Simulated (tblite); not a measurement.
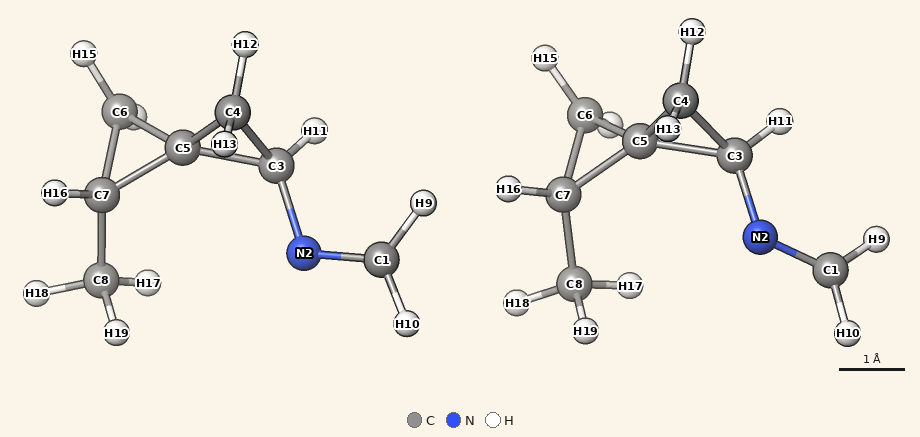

Two geometries of C₇H₁₁N, drawn at one scale. One is the start of a relaxation, the other its converged end. Style: ball-and-stick. Shown at a tilt.

Computed with GFN2-xTB geometry optimisation, gas phase in tblite. 

Which geometry has the lower energy?

Answer. The right one is the relaxed one. The atom that moves furthest after the best rigid fit is an H atom (1.36 Å). By element the largest moves are H 1.36 Å, N 0.56 Å, C 0.45 Å. Among the contacts that change: C–N 1.452 → 1.399 Å, C–N 1.304 → 1.254 Å, C–C 1.454 → 1.479 Å, C–C 1.486 → 1.508 Å. Among the angles between lasting bonds that change: C–N–C 115.1° → 120.8°, C–C–C 134.7° → 138.4°, C–C–H 111.7° → 113.8°. Groups turn about C–N by about 60°. Over 94 geometry steps the energy falls by 0.397 eV.
